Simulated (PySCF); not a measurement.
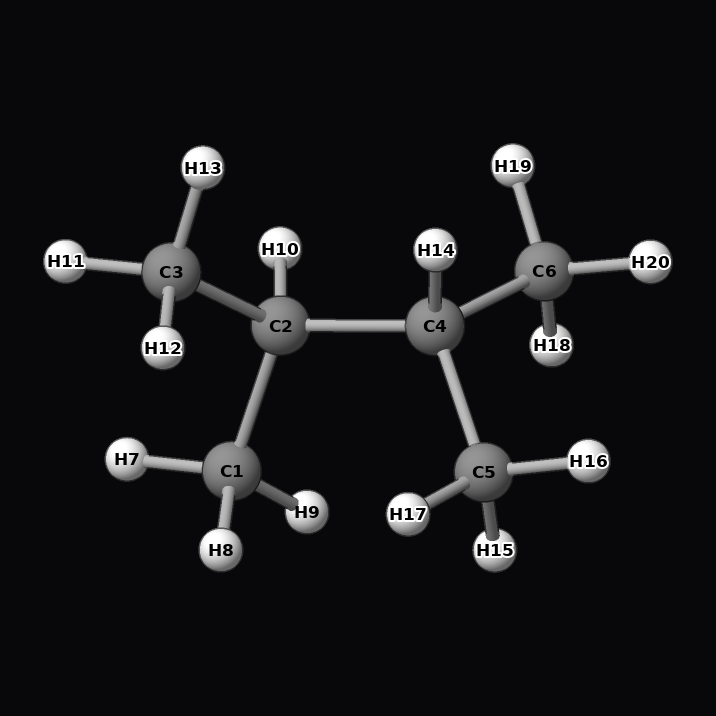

The questions are on isotropic NMR shieldings of the C atoms. Geometry: an image of a reaction path computed with GFN2-xTB, not a minimum. Level of theory: GIAO PBE0/pcSseg-1 NMR shielding, non-relativistic, gas phase (PySCF 2.14.0).

Give the isotropic NMR shieldings of the C atoms atom by atom.

| atom | σ (ppm) |
| --- | --- |
| C1 | 168.6 |
| C2 | 150.3 |
| C3 | 160.3 |
| C4 | 150.2 |
| C5 | 168.5 |
| C6 | 160.3 |

Time and hardware: the PBE0/pcSseg-1 NMR shielding run behind this (20 atoms in its input) took 60 s of wall time on one thread (processor not recorded).
